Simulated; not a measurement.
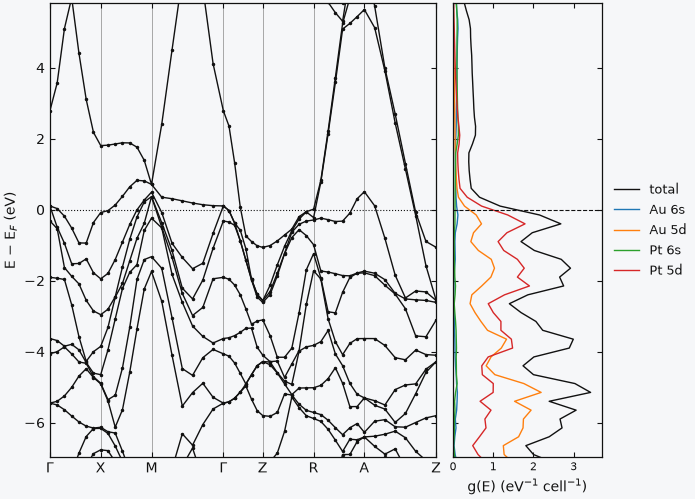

Describe the figure.

Band structure and density of states of PtAu, space group P4/mmm, 2 atoms in the cell, a structure borrowed from another compound. Method: DFT with PBE, PAW plane waves, no spin polarisation, 12×12×10 k mesh, 420 eV cutoff, Fermi-Dirac smearing of 0.1 eV. Energies are counted from the Fermi level. The path runs straight from each named point to the next. The partial curves are projected on Löwdin-orthogonalised atomic shells; they sum to less than the total at higher energies, where shells without a projector contribute.

A metal: 5 bands cross the Fermi level along this path. At Γ the nearest levels lie 0.32 eV below and 0.10 eV above the Fermi level. The density of states at the Fermi level isn't well fixed here: it changes fast, and within 0.3 eV it runs from 0.76 to 2.5 per eV and cell.

The structure was built from a prototype or by substitution, so it need not be a known phase. The cell is at 74 GPa in this functional. Spin-orbit coupling is left out, which matters for Au and Pt.

The run behind this (2 atoms in its input) took 17 s of wall time on one thread (processor not recorded). The program was a development build.
